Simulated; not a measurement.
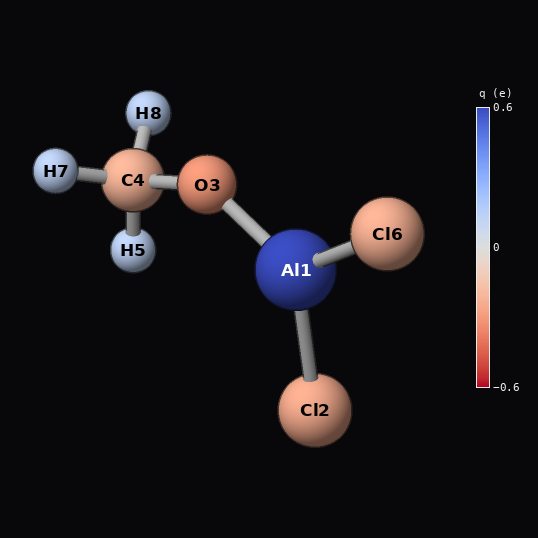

Atoms are coloured by their Mulliken charges. The geometry was computed by an optimisation with PBE0-D4/def2-TZVP. Level of theory: RKS PBE0-D4/def2-TZVP.

Give the Mulliken charges atom by atom.

```json
{"atom": "Al1", "value (e)": "0.60"}
{"atom": "Cl2", "value (e)": "−0.24"}
{"atom": "O3", "value (e)": "−0.30"}
{"atom": "C4", "value (e)": "−0.21"}
{"atom": "H5", "value (e)": "0.12"}
{"atom": "Cl6", "value (e)": "−0.22"}
{"atom": "H7", "value (e)": "0.13"}
{"atom": "H8", "value (e)": "0.13"}
```

Mulliken values depend strongly on the basis set and can even reverse the polarity of a bond.

Timing: the PBE0-D4/def2-TZVP vibrational analysis behind this (8 atoms in its input) needed 2 min of wall time on 4 threads of Arm Neoverse V1. The host was shared, and the program was a development build.
